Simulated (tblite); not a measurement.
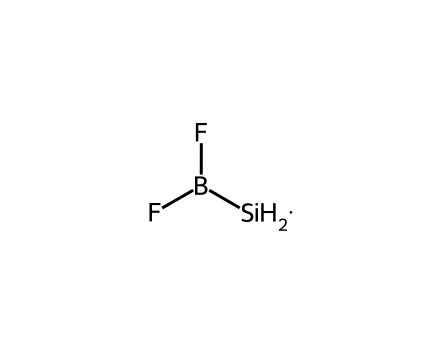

Source: calculation with tblite.

Skeletal drawing of a molecule. Charge 0, doublet.

Question: Give its SMILES.

Answer: FB(F)[SiH2]

Question: What is the molecular formula?

Answer: BF2H2Si.

Question: An optimisation with GFN2-xTB gave a structure of which point group?

Answer: C2v.

Time and hardware: the GFN2-xTB harmonic vibrations run behind this (6 atoms in its input) took 0.06 s of wall time on one thread of Arm Neoverse V2, with a peak memory of 0.18 GiB. The host was shared with other jobs.
